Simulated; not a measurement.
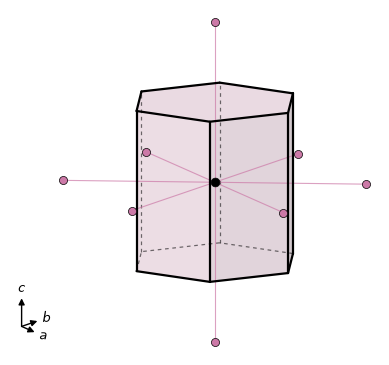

The Wigner–Seitz cell of the crystal's lattice, with lines to the lattice points that define its faces. Crystal: ThSi2, the input geometry of an electronic-structure calculation (not necessarily at equilibrium). Geometry calculated from the standardised cell; symmetry tolerance 0.002 Å.

a = 4.129 Å, b = 4.129 Å, c = 4.471 Å, α = 90.00°, β = 90.00°, γ = 120.00°; space group P6/mmm (No. 191).

Q: What is the cell's combinatorial type?

A: A hexagonal prism: 8 faces (6 with 4 edges, 2 with 6 edges), 18 edges, 12 vertices. Its volume is that of the primitive cell, 66.0 Å³.

Q: Which lattice vectors do the faces bisect?

A:
| example | length (Å) | faces | edges of each | area (Å²) |
| --- | --- | --- | --- | --- |
| a + b | 4.13 | 6 | 4 | 10.7 |
| c | 4.47 | 2 | 6 | 14.8 |

Cost: the PBE single point behind this (3 atoms in its input) took 0.99 s of wall time on 2 threads (processor not recorded). The program was a development build.
